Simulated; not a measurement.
# Geometry relaxation of InNH4 (charge +1)

InNH4, charge +1, multiplicity 2, computed with HF/3-21G, UHF.

The geometry was optimised with HF/3-21G. Figures and captions count atoms from 1; the log counts them from 0 in places.

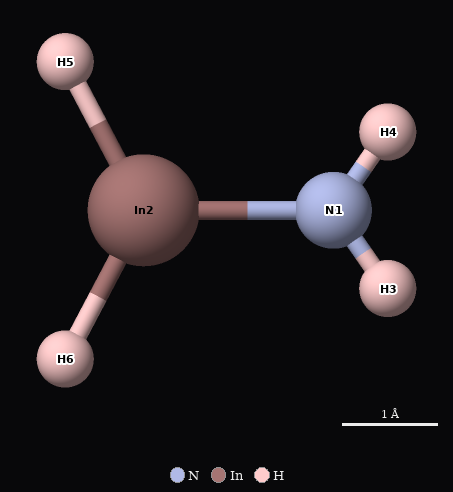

Fig. 1: The starting structure (ball-and-stick view, seen on its broad side; atoms are numbered from 1 in the order of the input). Sticks mark near contacts. Bond lengths as drawn: H–In 1.77 Å, H–N 1.00 Å and In–N 2.00 Å.

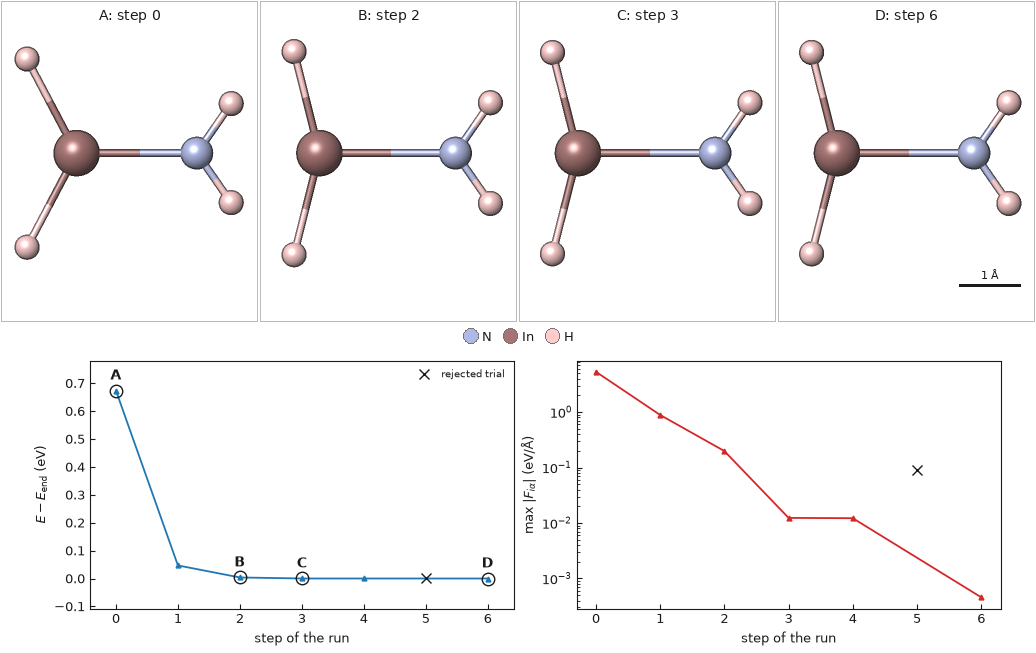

Fig. 2: Frames of the relaxation (ball-and-stick view, seen on its broad side) above the curves, on which the letters mark them (the first geometry is step 0 here and step 1 in the log).

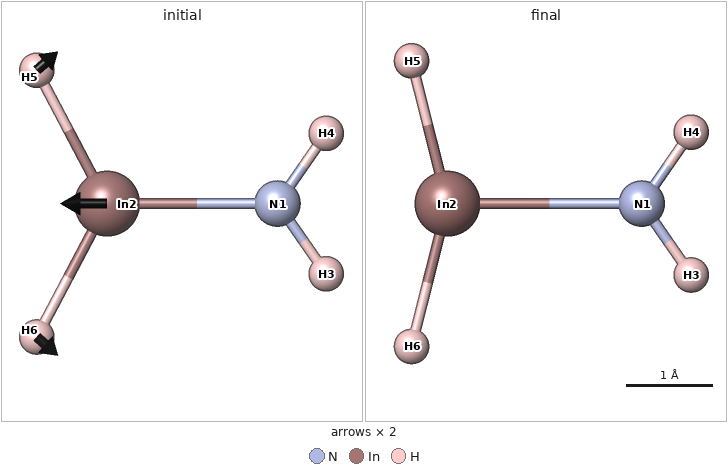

Fig. 3: Before (left) and after (right) the relaxation, at one scale (ball-and-stick view, seen on its broad side). The black arrows give the displacements, magnified 2 times. The largest move after the best rigid fit is that of In2, 0.28 Å. By element the largest moves are In 0.28 Å, H 0.17 Å. N stays in place. Distances before and after: N1–In2 1.998 → 2.279 Å, In2–H5 1.770 → 1.730 Å, N1–H3 1.003 → 1.020 Å. Among the angles that change: H5–In2–H6 124.5° → 151.8°, N1–In2–H5 117.8° → 104.1°. After 6 geometry steps the energy has fallen by 0.674 eV. The largest force component goes from 5.3 to 0.00046 eV/Å. The line search rejected the trial step at point 5 (counted from 0) and went back. (Atoms are counted from 1 in the order of the input.)

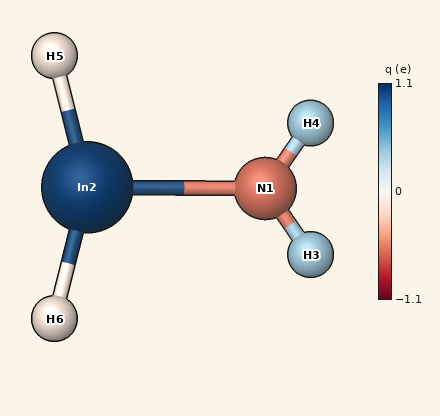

Fig. 4: Mulliken charges, as the colour of each atom (ball-and-stick view, seen on its broad side; atoms are numbered from 1 in the order of the input; Mulliken charges depend strongly on the basis). By element: N −0.62, In +1.05 and H −0.12 to +0.41 e.

The input and output of the run follow.

The input:
```yaml
crystal:
  periodic: [false, false, false]
  atoms:
    - {symbol: "N", position_ang: [-0.093618, -1.088464, 0.038602]}
    - {symbol: In, position_ang: [0.091970, 0.899192, -0.046788]}
    - {symbol: H, position_ang: [-0.598323, -1.585573, 0.749283]}
    - {symbol: H, position_ang: [0.304893, -1.728869, -0.623202]}
    - {symbol: H, position_ang: [1.026512, 1.583752, -1.385578]}
    - {symbol: H, position_ang: [-0.689334, 1.855961, 1.221482]}
basis:
  gaussian:
    orbitals: 3-21G.json
relax: {}
hamiltonian:
  xc: hf
magnetization:
  spin_polarized: true
  initial_magnetization: 1
total_charge: 1
```

Run as:
```bash
dft run run.yaml --threads 1 --pin off --max-ram 3480MiB --events-out events.jsonl --progress --plain --runs-dir runs
```

Output:
```
The last accepted step is kept in runs//last_step.txt (removed where the run ends without a failure and the disk answers)
Functional definition: HF
  name "HF"
  exchange = exact_x
  correlation = 0
667 factors; integrals over basis functions are off by at most 2.7e-4 eV
mean field evaluation 1: about -157033.8455 eV, gradient 4.2e1 eV
mean field evaluation 2: about -157033.8527 eV, gradient 4.2e1 eV
mean field evaluation 4: about -157043.1817 eV, gradient 1.1e1 eV
mean field evaluation 8: about -157044.1393 eV, gradient 1.1e-1 eV
mean field evaluation 16: about -157039.3974 eV, gradient 1.2e0 eV
mean field evaluation 32: about -157040.6073 eV, gradient 1.7e0 eV
mean field evaluation 64: about -157032.9245 eV, gradient 7.7e0 eV
mean field -157044.13959149 eV, -5771.2656816462 hartree, gradient 1.9e-5 eV, S^2 0.757648; 2 other end points of the search recorded, 0 dependent functions left out
the calculation of the forces begins
reference -157044.13959149 eV, -5771.2656816462 hartree; 30, 29 occupied and 20, 21 virtual orbitals, 667 factors
relax step   1: F+E_penalty+E_count = -157044.13959149 eV  Δ(F+E_penalty+E_count) = +0.000e0 eV  max|allowed force component| = 5.316e0 eV/Å  Δτ_max = 0.0000 Å  (140 SCF iters, accepted)
these checks for a lower state are left out or cut short: starts, cluster_reference, orbital_swaps, neighbouring_geometries, increment
667 factors; integrals over basis functions are off by at most 2.7e-4 eV
mean field -157044.76635818 eV, -5771.2887148971 hartree, gradient 2.0e-5 eV, S^2 0.758744; 0 other end points of the search recorded, 0 dependent functions left out
the calculation of the forces begins
reference -157044.76635818 eV, -5771.2887148971 hartree; 30, 29 occupied and 20, 21 virtual orbitals, 667 factors
relax step   2: F+E_penalty+E_count = -157044.76635818 eV  Δ(F+E_penalty+E_count) = -6.268e-1 eV  max|allowed force component| = 8.855e-1 eV/Å  Δτ_max = 0.1946 Å  (30 SCF iters, accepted)
these checks for a lower state are left out or cut short: starts, cluster_reference, orbital_swaps, neighbouring_geometries, increment
667 factors; integrals over basis functions are off by at most 2.7e-4 eV
mean field -157044.80946680 eV, -5771.2902991097 hartree, gradient 2.2e-5 eV, S^2 0.759011; 0 other end points of the search recorded, 0 dependent functions left out
the calculation of the forces begins
reference -157044.80946680 eV, -5771.2902991097 hartree; 30, 29 occupied and 20, 21 virtual orbitals, 667 factors
relax step   3: F+E_penalty+E_count = -157044.80946680 eV  Δ(F+E_penalty+E_count) = -4.311e-2 eV  max|allowed force component| = 1.981e-1 eV/Å  Δτ_max = 0.0791 Å  (26 SCF iters, accepted)
these checks for a lower state are left out or cut short: starts, cluster_reference, orbital_swaps, neighbouring_geometries, increment
667 factors; integrals over basis functions are off by at most 2.7e-4 eV
mean field -157044.81316411 eV, -5771.2904349834 hartree, gradient 2.0e-5 eV, S^2 0.759084; 0 other end points of the search recorded, 0 dependent functions left out
the calculation of the forces begins
reference -157044.81316411 eV, -5771.2904349834 hartree; 30, 29 occupied and 20, 21 virtual orbitals, 667 factors
relax step   4: F+E_penalty+E_count = -157044.81316411 eV  Δ(F+E_penalty+E_count) = -3.697e-3 eV  max|allowed force component| = 1.236e-2 eV/Å  Δτ_max = 0.0179 Å  (28 SCF iters, accepted)
these checks for a lower state are left out or cut short: starts, cluster_reference, orbital_swaps, neighbouring_geometries, increment
667 factors; integrals over basis functions are off by at most 2.7e-4 eV
mean field evaluation 96: about -157044.8132 eV, gradient 2.5e-2 eV
mean field -157044.81316595 eV, -5771.2904350511 hartree, gradient 2.0e-5 eV, S^2 0.759079; 0 other end points of the search recorded, 0 dependent functions left out
the calculation of the forces begins
reference -157044.81316595 eV, -5771.2904350511 hartree; 30, 29 occupied and 20, 21 virtual orbitals, 667 factors
relax step   5: F+E_penalty+E_count = -157044.81316595 eV  Δ(F+E_penalty+E_count) = -1.840e-6 eV  max|allowed force component| = 1.221e-2 eV/Å  Δτ_max = 0.0009 Å  (28 SCF iters, accepted)
these checks for a lower state are left out or cut short: starts, cluster_reference, orbital_swaps, neighbouring_geometries, increment
667 factors; integrals over basis functions are off by at most 2.7e-4 eV
mean field -157044.81213588 eV, -5771.2903971968 hartree, gradient 2.2e-5 eV, S^2 0.759071; 0 other end points of the search recorded, 0 dependent functions left out
the calculation of the forces begins
reference -157044.81213588 eV, -5771.2903971968 hartree; 30, 29 occupied and 20, 21 virtual orbitals, 667 factors
relax step   6: F+E_penalty+E_count = -157044.81213588 eV  Δ(F+E_penalty+E_count) = +1.030e-3 eV  max|allowed force component| = 9.125e-2 eV/Å  Δτ_max = 0.0169 Å  (29 SCF iters, rejected (line search))
these checks for a lower state are left out or cut short: starts, cluster_reference, orbital_swaps, neighbouring_geometries, increment
667 factors; integrals over basis functions are off by at most 2.7e-4 eV
mean field -157044.81321101 eV, -5771.2904367070 hartree, gradient 3.1e-5 eV, S^2 0.759065; 0 other end points of the search recorded, 0 dependent functions left out
the calculation of the forces begins
reference -157044.81321101 eV, -5771.2904367070 hartree; 30, 29 occupied and 20, 21 virtual orbitals, 667 factors
relax step   7: F+E_penalty+E_count = -157044.81321101 eV  Δ(F+E_penalty+E_count) = -4.506e-5 eV  max|allowed force component| = 4.583e-4 eV/Å  Δτ_max = 0.0025 Å  (28 SCF iters, accepted)
667 factors; integrals over basis functions are off by at most 2.7e-4 eV
mean field evaluation 128: about -157041.8887 eV, gradient 2.2e0 eV
mean field evaluation 160: about -157035.0234 eV, gradient 8.0e0 eV
mean field -157044.81321101 eV, -5771.2904367070 hartree, gradient 3.1e-5 eV, S^2 0.759065; 2 other end points of the search recorded, 0 dependent functions left out
the calculation of the forces begins
reference -157044.81321101 eV, -5771.2904367070 hartree; 30, 29 occupied and 20, 21 virtual orbitals, 667 factors
Total energy: -157044.81321101 eV, -5771.2904367070 hartree
Atom 0 at    -0.093833    -1.091317     0.038758 Å, force    -0.000201    -0.000336    -0.000099 eV/Å
Atom 1 at     0.117777     1.175349    -0.058637 Å, force    -0.000108    -0.000138    -0.000056 eV/Å
Atom 2 at    -0.606976    -1.595638     0.761291 Å, force    -0.000174     0.000350     0.000458 eV/Å
Atom 3 at     0.311446    -1.741344    -0.634238 Å, force     0.000381     0.000264    -0.000384 eV/Å
Atom 4 at     1.075602     1.448718    -1.472668 Å, force     0.000261    -0.000103    -0.000279 eV/Å
Atom 5 at    -0.761916     1.740231     1.319292 Å, force    -0.000160    -0.000037     0.000360 eV/Å
Dipole moment:    -0.091042    -0.975300     0.041914 e Å
```

Trajectory as extended XYZ (Å, eV, eV/Å), 7 frames, from step=1 to step=7:
```
6
Properties=species:S:1:pos:R:3:forces:R:3 step=1 energy=-157044.13959
N    -0.0936   -1.0885    0.0386   -0.2969  -3.1809   0.1366
In    0.0920    0.8992   -0.0468    0.4963   5.3163  -0.2284
H    -0.5983   -1.5856    0.7493   -0.4057  -0.4548   0.5658
H     0.3049   -1.7289   -0.6232    0.3101  -0.5683  -0.5218
H     1.0265    1.5838   -1.3856   -0.1287  -0.5439   0.1406
H    -0.6893    1.8560    1.2215    0.0249  -0.5683  -0.0928
6
Properties=species:S:1:pos:R:3:forces:R:3 step=2 energy=-157044.76636
N    -0.0942   -1.0951    0.0389   -0.0489  -0.5231   0.0224
In    0.1100    1.0927   -0.0551    0.0827   0.8855  -0.0380
H    -0.6051   -1.6003    0.7581   -0.0884  -0.0567   0.1276
H     0.3088   -1.7452   -0.6306    0.0755  -0.0827  -0.1215
H     1.0566    1.4999   -1.4389    0.0741  -0.1250  -0.1237
H    -0.7339    1.7840    1.2815   -0.0950  -0.0981   0.1332
6
Properties=species:S:1:pos:R:3:forces:R:3 step=3 energy=-157044.80947
N    -0.0933   -1.0838    0.0383   -0.0121  -0.1414   0.0068
In    0.1170    1.1671   -0.0583    0.0182   0.1981  -0.0087
H    -0.6064   -1.5883    0.7613    0.0057   0.0044  -0.0091
H     0.3123   -1.7340   -0.6348   -0.0056   0.0062   0.0081
H     1.0828    1.4405   -1.4841   -0.1059  -0.0173   0.1577
H    -0.7703    1.7345    1.3314    0.0997  -0.0499  -0.1548
6
Properties=species:S:1:pos:R:3:forces:R:3 step=4 energy=-157044.81316
N    -0.0924   -1.0928    0.0398   -0.0121   0.0019  -0.0081
In    0.1178    1.1752   -0.0586    0.0028  -0.0090   0.0028
H    -0.6079   -1.5970    0.7612    0.0116   0.0049  -0.0065
H     0.3108   -1.7428   -0.6349   -0.0009   0.0069   0.0124
H     1.0751    1.4511   -1.4719    0.0039  -0.0031  -0.0072
H    -0.7612    1.7424    1.3182   -0.0053  -0.0016   0.0068
6
Properties=species:S:1:pos:R:3:forces:R:3 step=5 energy=-157044.81317
N    -0.0922   -1.0928    0.0400   -0.0105   0.0122  -0.0082
In    0.1186    1.1754   -0.0581   -0.0005  -0.0112   0.0008
H    -0.6080   -1.5967    0.7611    0.0086   0.0002  -0.0027
H     0.3108   -1.7425   -0.6349    0.0010   0.0015   0.0089
H     1.0747    1.4506   -1.4722    0.0060  -0.0022  -0.0075
H    -0.7617    1.7420    1.3180   -0.0046  -0.0005   0.0086
6
Properties=species:S:1:pos:R:3:forces:R:3 step=6 energy=-157044.81214 accepted=F
N    -0.1062   -1.0907    0.0306    0.0913  -0.0208   0.0622
In    0.1165    1.1757   -0.0595   -0.0249  -0.0040  -0.0159
H    -0.6018   -1.5962    0.7648   -0.0307   0.0106  -0.0325
H     0.3167   -1.7420   -0.6308   -0.0409   0.0122  -0.0170
H     1.0769    1.4489   -1.4712    0.0067   0.0004  -0.0047
H    -0.7600    1.7403    1.3199   -0.0016   0.0017   0.0079
6
Properties=species:S:1:pos:R:3:forces:R:3 step=7 energy=-157044.81321
N    -0.0938   -1.0913    0.0388   -0.0002  -0.0003  -0.0001
In    0.1178    1.1753   -0.0586   -0.0001  -0.0001  -0.0001
H    -0.6070   -1.5956    0.7613   -0.0002   0.0003   0.0005
H     0.3114   -1.7413   -0.6342    0.0004   0.0003  -0.0004
H     1.0756    1.4487   -1.4727    0.0003  -0.0001  -0.0003
H    -0.7619    1.7402    1.3193   -0.0002   0.0000   0.0004
```

Summary:

```json
{"quantity": "outcome", "value": "converged"}
{"quantity": "total energy", "value": "−5771.290437 hartree"}
{"quantity": "basis functions", "value": "50"}
{"quantity": "largest force", "value": "0.001 eV/Å"}
{"quantity": "⟨S²⟩", "value": "0.759"}
{"quantity": "SCF solution under orbital rotations", "value": "stable"}
{"quantity": "hardware", "value": "1 thread of Arm Neoverse V2, 24 GiB of memory available, shared host"}
{"quantity": "wall time", "value": "11 s"}
{"quantity": "peak memory", "value": "0.14 GiB"}
```
